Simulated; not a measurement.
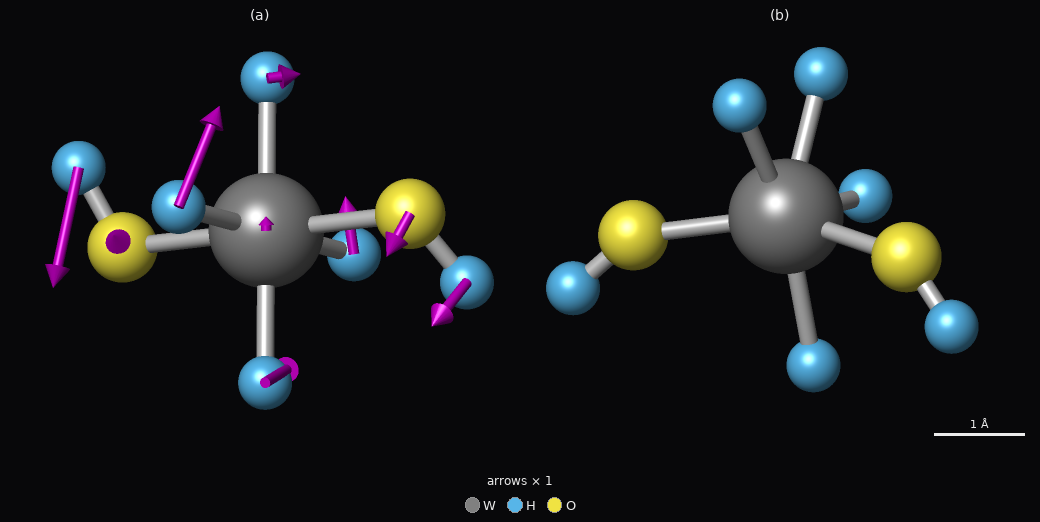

The structure of WH6O2 before (left) and after (right) a relaxation, at one scale. The purple arrows give the displacements, at their true length.

Style: ball-and-stick. Shown at a tilt.

The run prepares the start of a later molecular dynamics calculation, from a guessed geometry.

Method: RHF/def2-SVP. (no spin polarisation; force threshold 0.02 eV/Å; at most 40 steps)

Summarise the run.

Answer. The atom that moves furthest after the best rigid fit is an H atom (1.38 Å). By element the largest moves are H 1.38 Å, O 0.56 Å, W 0.16 Å. Near-neighbour distances that change, for instance: O–W 1.940 → 1.832 Å, H–W 1.720 → 1.793 Å, H–O 1.010 → 0.944 Å, H–W 1.720 → 1.670 Å. Among the angles between lasting bonds that change: H–W–H 90.0° → 157.1°, H–W–H 180.0° → 127.2°, H–W–H 180.0° → 138.4°. Over 22 accepted moves (27 points after the start) the energy falls by 4.286 eV. Largest force component: 2.8 eV/Å at the start, 0.019 eV/Å at the end. The line search rejected the trial steps at points 12, 13, 16, 20, 24 of the run, counted from 0.

Limits of the set-up: Hartree-Fock leaves out electron correlation.

Run time: the run behind this (9 atoms in its input) took 24 s of wall time on one thread of AMD EPYC 9R45 (Zen 5), with a peak memory of 0.2 GiB. Command: `dft run input.yaml --threads 1 --pin off --max-ram 2048MiB --backend cpu --events-out ev --progress --plain --runs-dir out`. The host was shared with other jobs. The program was a development build.
